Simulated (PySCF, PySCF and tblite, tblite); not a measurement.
# C₄H₈N₂: a scan of pyramidal angle, part 4 of 4

PySCF and tblite. Atoms count from 0. The steps go on from the part before.

## (16) Couplings, coordinate held at 45.2: B3LYP/pcJ-1+6-31G*

What the job is given:

```
{"job": {"kind": "j", "xc": "B3LYP", "basis": {"default": "6-31G*", "H": "pcJ-1", "N": "pcJ-1"}, "nuclei": ["H", "N"], "every": 2, "pop": false}, "charge": 0, "multiplicity": 1}
N      2.258837    -0.065690    -0.081742
C      1.009196    -0.000729    -0.019265
C     -0.033860    -1.093760     0.029371
C     -1.323725    -0.308625     0.287070
N     -1.145331     1.023421    -0.317832
C      0.263664     1.309241     0.001704
H      2.649291    -1.005926    -0.080923
H      0.182061    -1.834448     0.798854
H     -0.065645    -1.605634    -0.937101
H     -1.469370    -0.170236     1.363118
H     -2.213818    -0.787948    -0.120782
H     -1.083871     0.789552    -1.311326
H      0.690524     2.044939    -0.678224
H      0.315273     1.721588     1.016270
```

The log of the run:

```text
coarse grid: 11432 points
cycle   1  E = -266.6830447376  dE =  7.847e-01  |g| = 5.136e-01  |ddm| = 3.139e+00
cycle   2  E = -266.6192538153  dE =  6.379e-02  |g| = 7.630e-01  |ddm| = 1.239e+00
cycle   3  E = -266.7412900761  dE = -1.220e-01  |g| = 1.489e-01  |ddm| = 7.267e-01
cycle   4  E = -266.7459769598  dE = -4.687e-03  |g| = 5.205e-02  |ddm| = 1.556e-01
cycle   5  E = -266.7465844613  dE = -6.075e-04  |g| = 9.596e-03  |ddm| = 5.128e-02
cycle   6  E = -266.7465983314  dE = -1.387e-05  |g| = 4.921e-03  |ddm| = 1.070e-02
cycle   7  E = -266.7466032797  dE = -4.948e-06  |g| = 4.261e-04  |ddm| = 4.183e-03
final grid: 109792 points
cycle   8  E = -266.7274138885  dE = -4.767e-05  |g| = 6.319e-03  |ddm| = 2.422e-02
cycle   9  E = -266.7274101365  dE =  3.752e-06  |g| = 7.440e-03  |ddm| = 1.258e-02
cycle  10  E = -266.7274239196  dE = -1.378e-05  |g| = 5.743e-04  |ddm| = 7.018e-03
cycle  11  E = -266.7274239294  dE = -9.762e-09  |g| = 5.352e-04  |ddm| = 8.238e-04
cycle  12  E = -266.7274239877  dE = -5.836e-08  |g| = 7.922e-05  |ddm| = 4.103e-04
cycle  13  E = -266.7274239889  dE = -1.196e-09  |g| = 2.850e-05  |ddm| = 7.672e-05
cycle  14  E = -266.7274239891  dE = -1.644e-10  |g| = 4.915e-06  |ddm| = 2.251e-05
converged SCF energy = -266.7274239891

Indirect spin-spin couplings (Hz)
  i      j    bonds     total        FC       PSO       DSO        SD
  0 N    4 N    3     -0.471    -0.438    -0.002    -0.017    -0.014
  0 N    6 H    1    -53.461   -51.684    -1.472    -0.246    -0.059
  0 N    7 H    3     -0.918    -1.106     0.096     0.084     0.009
  0 N    8 H    3     -1.963    -2.011     0.007     0.099    -0.059
  0 N    9 H    4      0.160     0.049    -0.042     0.131     0.022
  0 N   11 H    4      0.337     0.223     0.010     0.106    -0.002
  0 N   12 H    3     -1.190    -1.418     0.195     0.014     0.019
  0 N   13 H    3     -1.192    -1.358     0.121     0.076    -0.032
  4 N    6 H    4      0.239     0.162    -0.119     0.175     0.022
  4 N    7 H    3     -0.517    -0.657    -0.070     0.200     0.011
  4 N    8 H    3      0.276     0.220    -0.046     0.078     0.024
  4 N    9 H    2     -3.842    -3.783    -0.098     0.036     0.003
  4 N   10 H    2     -2.421    -2.384    -0.113     0.066     0.010
  4 N   11 H    1    -53.421   -49.972    -3.016    -0.371    -0.061
  4 N   12 H    2     -2.280    -2.260    -0.115     0.073     0.022
  4 N   13 H    2     -4.703    -4.668    -0.082     0.037     0.010
  6 H    7 H    4     -2.095    -2.085    -0.683     0.672         -
  6 H    8 H    4     -2.905    -2.807    -0.245     0.147         -
  6 H    9 H    5     -0.252     0.051     0.827    -1.129         -
  6 H   10 H    5      0.237     0.588     0.937    -1.288         -
  6 H   11 H    5     -0.327    -0.012     0.898    -1.213         -
  6 H   12 H    4     -2.338    -1.985     1.773    -2.126         -
  6 H   13 H    4     -3.676    -3.276     1.595    -1.995         -
  7 H    8 H    2    -18.799   -18.501     1.840    -2.138         -
  7 H    9 H    3      7.417     7.359    -0.148     0.206         -
  7 H   10 H    3      0.394     0.852     0.848    -1.307         -
  7 H   11 H    4     -1.162    -0.552     1.391    -2.001         -
  7 H   12 H    4     -2.160    -1.500     1.430    -2.090         -
  7 H   13 H    4     -1.669    -1.342     0.593    -0.921         -
  8 H    9 H    3     11.346    12.246     1.714    -2.614         -
  8 H   10 H    3      9.185     9.175    -0.065     0.075         -
  8 H   12 H    4     -0.285     0.120     0.834    -1.240         -
  8 H   13 H    4     -3.501    -2.859     1.464    -2.105         -
  9 H   10 H    2    -13.596   -13.074     1.651    -2.172         -
  9 H   11 H    3     14.687    15.271     2.909    -3.493         -
  9 H   12 H    4     -0.960    -0.408     1.472    -2.024         -
 10 H   11 H    3      4.943     4.922     0.005     0.016         -
 10 H   12 H    4      1.538     2.005     1.585    -2.053         -
 10 H   13 H    4     -0.792    -0.254     1.447    -1.986         -
 11 H   12 H    3      6.344     6.305    -0.172     0.210         -
 11 H   13 H    3     14.875    15.438     2.862    -3.425         -
 12 H   13 H    2    -19.560   -19.119     1.564    -2.005         -
```

Wall time 25 s (1 thread of Arm Neoverse V1, shared host); peak memory 0.81 GiB.

This run: HOMO -6.44 eV, LUMO -0.17 eV; dipole 2.57 D.

## (17) Couplings, coordinate held at -27.5: B3LYP/pcJ-1+6-31G*

What the job is given:

```
{"job": {"kind": "j", "xc": "B3LYP", "basis": {"default": "6-31G*", "H": "pcJ-1", "N": "pcJ-1"}, "nuclei": ["H", "N"], "every": 2, "pop": false}, "charge": 0, "multiplicity": 1}
N      2.296748    -0.095402     0.121119
C      1.050516    -0.034987    -0.001569
C      0.019851    -1.141770     0.021327
C     -1.306948    -0.395892     0.156632
N     -1.032829     0.863795    -0.498235
C      0.322727     1.265511    -0.203071
H      2.671266    -1.030814     0.265881
H      0.197860    -1.854060     0.826894
H      0.070051    -1.674309    -0.930926
H     -1.564591    -0.285703     1.226401
H     -2.134619    -0.902445    -0.344680
H     -1.740787     1.577691    -0.410171
H      0.748466     1.836481    -1.031282
H      0.430337     1.870251     0.714717
```

The log of the run:

```text
coarse grid: 11432 points
cycle   1  E = -266.6832753411  dE =  8.207e-01  |g| = 5.242e-01  |ddm| = 3.175e+00
cycle   2  E = -266.6165511459  dE =  6.672e-02  |g| = 7.773e-01  |ddm| = 1.253e+00
cycle   3  E = -266.7446868652  dE = -1.281e-01  |g| = 1.373e-01  |ddm| = 7.303e-01
cycle   4  E = -266.7484600527  dE = -3.773e-03  |g| = 5.557e-02  |ddm| = 1.503e-01
cycle   5  E = -266.7491374821  dE = -6.774e-04  |g| = 1.143e-02  |ddm| = 5.450e-02
cycle   6  E = -266.7491601750  dE = -2.269e-05  |g| = 4.339e-03  |ddm| = 1.129e-02
cycle   7  E = -266.7491638582  dE = -3.683e-06  |g| = 3.735e-04  |ddm| = 3.430e-03
final grid: 109792 points
cycle   8  E = -266.7302135251  dE = -4.470e-05  |g| = 6.287e-03  |ddm| = 2.274e-02
cycle   9  E = -266.7302090928  dE =  4.432e-06  |g| = 7.591e-03  |ddm| = 1.319e-02
cycle  10  E = -266.7302234624  dE = -1.437e-05  |g| = 7.112e-04  |ddm| = 7.502e-03
cycle  11  E = -266.7302235003  dE = -3.797e-08  |g| = 5.660e-04  |ddm| = 9.440e-04
cycle  12  E = -266.7302235660  dE = -6.562e-08  |g| = 8.093e-05  |ddm| = 4.343e-04
cycle  13  E = -266.7302235672  dE = -1.193e-09  |g| = 3.084e-05  |ddm| = 7.411e-05
cycle  14  E = -266.7302235673  dE = -1.920e-10  |g| = 2.859e-06  |ddm| = 2.484e-05
converged SCF energy = -266.7302235673

Indirect spin-spin couplings (Hz)
  i      j    bonds     total        FC       PSO       DSO        SD
  0 N    4 N    3      0.836     0.885    -0.013    -0.016    -0.021
  0 N    6 H    1    -53.895   -52.047    -1.539    -0.248    -0.061
  0 N    7 H    3     -0.974    -1.181     0.116     0.074     0.017
  0 N    8 H    3     -2.011    -2.040    -0.011     0.106    -0.065
  0 N   11 H    4     -0.785    -0.942    -0.072     0.202     0.026
  0 N   12 H    3     -1.339    -1.568     0.187     0.029     0.012
  0 N   13 H    3     -1.324    -1.501     0.147     0.047    -0.016
  4 N    6 H    4     -0.333    -0.377    -0.133     0.167     0.009
  4 N    7 H    3     -5.917    -5.966    -0.144     0.190     0.004
  4 N    8 H    3      0.021    -0.004    -0.023     0.033     0.016
  4 N    9 H    2      0.311     0.319    -0.117     0.086     0.022
  4 N   10 H    2     -4.295    -4.288    -0.068     0.050     0.012
  4 N   11 H    1    -80.412   -76.942    -2.790    -0.389    -0.292
  4 N   12 H    2     -6.513    -6.556    -0.032     0.049     0.026
  4 N   13 H    2      0.080     0.094    -0.115     0.089     0.012
  6 H    7 H    4     -1.901    -1.933    -0.874     0.907         -
  6 H    8 H    4     -3.109    -2.996    -0.137     0.024         -
  6 H    9 H    5     -0.261     0.013     0.740    -1.014         -
  6 H   10 H    5      0.167     0.514     0.936    -1.282         -
  6 H   11 H    5      1.129     1.445     1.605    -1.921         -
  6 H   12 H    4     -2.840    -2.473     1.732    -2.099         -
  6 H   13 H    4     -3.733    -3.362     1.645    -2.015         -
  7 H    8 H    2    -18.076   -17.737     1.840    -2.179         -
  7 H    9 H    3      7.260     7.178    -0.199     0.280         -
  7 H   10 H    3      0.216     0.690     0.884    -1.357         -
  7 H   11 H    4      1.762     2.171     1.900    -2.309         -
  7 H   12 H    4     -2.358    -1.708     1.434    -2.084         -
  7 H   13 H    4     -1.076    -0.687     0.761    -1.151         -
  8 H    9 H    3     10.667    11.526     1.709    -2.568         -
  8 H   10 H    3      9.884     9.837    -0.140     0.186         -
  8 H   11 H    4     -0.826    -0.562     1.970    -2.234         -
  8 H   12 H    4     -0.932    -0.617     0.607    -0.922         -
  8 H   13 H    4     -3.282    -2.652     1.467    -2.097         -
  9 H   10 H    2     -8.336    -7.839     1.647    -2.144         -
  9 H   11 H    3      3.080     3.178     0.718    -0.817         -
  9 H   12 H    4     -0.781    -0.239     1.545    -2.087         -
  9 H   13 H    4      0.673     0.647    -0.215     0.241         -
 10 H   11 H    3      0.151     0.284     1.045    -1.178         -
 10 H   12 H    4     -0.986    -0.566     1.455    -1.875         -
 10 H   13 H    4     -1.301    -0.778     1.516    -2.040         -
 11 H   12 H    3     -0.456    -0.273     1.265    -1.448         -
 11 H   13 H    3      4.990     5.050     0.565    -0.625         -
 12 H   13 H    2    -18.387   -17.967     1.570    -1.990         -
```

Wall time 24 s (1 thread of Arm Neoverse V1, shared host); peak memory 0.82 GiB.

Key values: HOMO -5.97 eV, LUMO -0.03 eV; dipole 2.39 D.

## (18) Couplings, coordinate held at 28.2: B3LYP/pcJ-1+6-31G*

What the job is given:

```
{"job": {"kind": "j", "xc": "B3LYP", "basis": {"default": "6-31G*", "H": "pcJ-1", "N": "pcJ-1"}, "nuclei": ["H", "N"], "every": 2, "pop": false}, "charge": 0, "multiplicity": 1}
N      2.286801    -0.091772    -0.043073
C      1.036166    -0.019293    -0.007651
C     -0.003641    -1.118052     0.058567
C     -1.323420    -0.347179     0.251936
N     -1.089183     0.976107    -0.282874
C      0.296717     1.301733    -0.038849
H      2.671778    -1.033762    -0.005652
H      0.207227    -1.821362     0.863934
H     -0.000709    -1.668314    -0.886062
H     -1.539556    -0.249954     1.322716
H     -2.173466    -0.826243    -0.232197
H     -1.438907     1.160632    -1.209544
H      0.711416     1.987022    -0.775922
H      0.392547     1.766560     0.951597
```

The log of the run:

```text
coarse grid: 11432 points
cycle   1  E = -266.6811908177  dE =  8.086e-01  |g| = 5.258e-01  |ddm| = 3.168e+00
cycle   2  E = -266.6153673191  dE =  6.582e-02  |g| = 7.778e-01  |ddm| = 1.269e+00
cycle   3  E = -266.7425565556  dE = -1.272e-01  |g| = 1.423e-01  |ddm| = 7.321e-01
cycle   4  E = -266.7467416680  dE = -4.185e-03  |g| = 5.381e-02  |ddm| = 1.530e-01
cycle   5  E = -266.7473767936  dE = -6.351e-04  |g| = 1.093e-02  |ddm| = 5.283e-02
cycle   6  E = -266.7473967946  dE = -2.000e-05  |g| = 4.594e-03  |ddm| = 1.150e-02
cycle   7  E = -266.7474010293  dE = -4.235e-06  |g| = 3.531e-04  |ddm| = 3.978e-03
final grid: 109792 points
cycle   8  E = -266.7281012653  dE = -4.700e-05  |g| = 6.171e-03  |ddm| = 2.317e-02
cycle   9  E = -266.7280974504  dE =  3.815e-06  |g| = 7.336e-03  |ddm| = 1.282e-02
cycle  10  E = -266.7281108473  dE = -1.340e-05  |g| = 5.809e-04  |ddm| = 7.131e-03
cycle  11  E = -266.7281108566  dE = -9.290e-09  |g| = 5.442e-04  |ddm| = 8.547e-04
cycle  12  E = -266.7281109176  dE = -6.100e-08  |g| = 7.021e-05  |ddm| = 4.198e-04
cycle  13  E = -266.7281109185  dE = -8.957e-10  |g| = 2.911e-05  |ddm| = 7.145e-05
converged SCF energy = -266.7281109185

Indirect spin-spin couplings (Hz)
  i      j    bonds     total        FC       PSO       DSO        SD
  0 N    4 N    3     -0.026     0.016    -0.021    -0.016    -0.004
  0 N    6 H    1    -53.404   -51.558    -1.536    -0.247    -0.062
  0 N    7 H    3     -0.941    -1.129     0.100     0.081     0.007
  0 N    8 H    3     -1.901    -1.962     0.016     0.097    -0.052
  0 N   11 H    4      0.199     0.064    -0.043     0.157     0.021
  0 N   12 H    3     -1.319    -1.543     0.187     0.018     0.019
  0 N   13 H    3     -1.096    -1.253     0.121     0.066    -0.030
  4 N    6 H    4      0.172     0.098    -0.110     0.171     0.013
  4 N    7 H    3     -2.075    -2.193    -0.083     0.186     0.016
  4 N    8 H    3      0.165     0.094    -0.003     0.077    -0.003
  4 N    9 H    2     -4.830    -4.838    -0.071     0.032     0.047
  4 N   10 H    2      0.113     0.196    -0.146     0.071    -0.008
  4 N   11 H    1    -83.553   -79.983    -2.835    -0.401    -0.334
  4 N   12 H    2     -0.026     0.033    -0.136     0.078    -0.000
  4 N   13 H    2     -6.096    -6.108    -0.076     0.036     0.052
  6 H    7 H    4     -2.109    -2.106    -0.709     0.705         -
  6 H    8 H    4     -2.897    -2.810    -0.285     0.198         -
  6 H   11 H    5     -0.352    -0.032     1.250    -1.570         -
  6 H   12 H    4     -2.312    -1.962     1.759    -2.109         -
  6 H   13 H    4     -3.547    -3.167     1.610    -1.990         -
  7 H    8 H    2    -18.380   -18.075     1.853    -2.158         -
  7 H    9 H    3      7.271     7.171    -0.203     0.302         -
  7 H   10 H    3      0.553     1.045     0.920    -1.412         -
  7 H   11 H    4     -0.892    -0.377     1.794    -2.309         -
  7 H   12 H    4     -2.429    -1.778     1.425    -2.076         -
  7 H   13 H    4     -2.030    -1.713     0.603    -0.920         -
  8 H    9 H    3     10.590    11.443     1.681    -2.534         -
  8 H   10 H    3      9.990     9.938    -0.126     0.179         -
  8 H   11 H    4     -0.338    -0.201     0.247    -0.385         -
  8 H   12 H    4     -0.228     0.159     0.780    -1.167         -
  8 H   13 H    4     -2.922    -2.293     1.460    -2.090         -
  9 H   10 H    2    -13.058   -12.519     1.671    -2.210         -
  9 H   11 H    3     10.839    11.243     2.906    -3.309         -
  9 H   12 H    4     -1.206    -0.658     1.530    -2.078         -
 10 H   11 H    3      8.330     8.262     0.166    -0.098         -
 10 H   12 H    4      0.949     1.399     1.493    -1.943         -
 10 H   13 H    4     -1.231    -0.694     1.513    -2.051         -
 11 H   12 H    3      8.852     8.799     0.107    -0.054         -
 11 H   13 H    3     10.409    10.793     2.811    -3.195         -
 12 H   13 H    2    -19.582   -19.121     1.582    -2.043         -
```

It took 24 s on 1 thread of Arm Neoverse V1, shared host; peak memory 0.8 GiB.

This run: HOMO -5.83 eV, LUMO -0.01 eV; dipole 2.48 D.

## (19) The scan in numbers

What the job is given:

```
{"job": {"smiles": "N=C1CCNC1", "charge": 0, "mult": 1, "motion": "pyramidal angle", "what": "nitrogen in a ring", "atoms": [4], "drives": [{"terms": [["t", [11, 3, 5, 4], 0.3333333333333333], ["t", [3, 5, 11, 4], 0.3333333333333333], ["t", [5, 11, 3, 4], 0.3333333333333333]], "values": [-1.3, -1, -0.7, -0.35, 0, 0.35, 0.7, 1, 1.3], "scaled": true}], "study": "scan", "seed": 846, "jobs": [{"kind": "nmr", "xc": "B3LYP", "basis": "pcSseg-1", "every": 1}, {"kind": "j", "xc": "B3LYP", "basis": {"default": "6-31G*", "H": "pcJ-1", "N": "pcJ-1"}, "nuclei": ["H", "N"], "every": 2}], "xc": "B3LYP", "basis": "pcSseg-1", "kind": "scan"}, "charge": 0, "multiplicity": 1}
N      2.270906    -0.081679    -0.060046
C      1.020845    -0.012312    -0.010223
C     -0.022772    -1.107592     0.043438
C     -1.325947    -0.325172     0.275422
N     -1.117852     0.999160    -0.298200
C      0.277207     1.304614    -0.010045
H      2.657999    -1.023280    -0.044251
H      0.191062    -1.835523     0.825675
H     -0.041614    -1.632230    -0.916019
H     -1.494783    -0.195846     1.349285
H     -2.203043    -0.802328    -0.160231
H     -1.250950     0.955673    -1.305071
H      0.699798     2.023249    -0.709403
H      0.338466     1.732793     0.997501
```

The log of the run:

```text
coordinate    xTB      DFT (kcal/mol)
   -44.40    4.530    3.058
   -36.90    0.983    0.000
   -27.50    1.264    0.284
   -14.40    4.014    2.556
    -0.30    5.990    4.522
    14.20    5.317    4.454
    28.20    1.816    1.865
    37.90    0.000    0.097
    45.20    2.248    1.939
```

Shieldings (ppm) of atoms that vary much, hydrogens weighed ten times:

```tsv
coordinate (°)	DFT energy (kcal/mol)	N4	H11	H9	H13	C5
-44.4	3.06	204.4	30.59	28.91	28.41	119.9
-36.9	0.00	207.7	31.15	28.74	28.29	122.9
-27.5	0.28	217.6	31.54	28.48	28.10	125.2
-14.4	2.56	230.9	31.76	28.23	27.92	126.5
-0.3	4.52	241.2	31.95	28.00	27.74	126.6
14.2	4.45	239.8	31.27	28.04	27.80	126.0
28.2	1.86	221.0	30.57	28.40	28.15	123.8
37.9	0.10	201.6	30.72	28.70	28.38	121.6
45.2	1.94	189.0	31.03	28.90	28.50	119.4
```

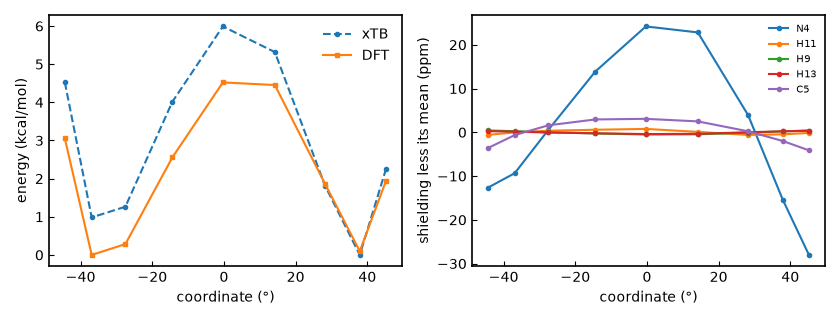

Energy and shieldings along the coordinate.

Couplings (Hz) that vary most:

```tsv
coordinate (°)	N4–H11	H11–H13	H9–H11	H11–H12	H10–H11	N4–H12
-44.4	-55.2	10.3	7.2	0.3	0.2	-7.7
-27.5	-80.4	5.0	3.1	-0.5	0.2	-6.5
-0.3	-104.5	-2.1	-1.9	1.2	3.0	-1.6
28.2	-83.6	10.4	10.8	8.9	8.3	0.0
45.2	-53.4	14.9	14.7	6.3	4.9	-2.3
```

## (20) Outcome

The summary covers parts 1 to 4.

| quantity | value |
| --- | --- |
| energy range along the scan | DFT 4.52, xTB 5.99 kcal/mol |
| range of σ(N4) | 189.0 to 241.2 ppm |

**Reading.** The coupling N4–H11 swings from -104.5 to -53.4 Hz along the coordinate. The DFT energy changes by 4.52 kcal/mol over the points computed, against kT of 0.59 kcal/mol at 298 K.
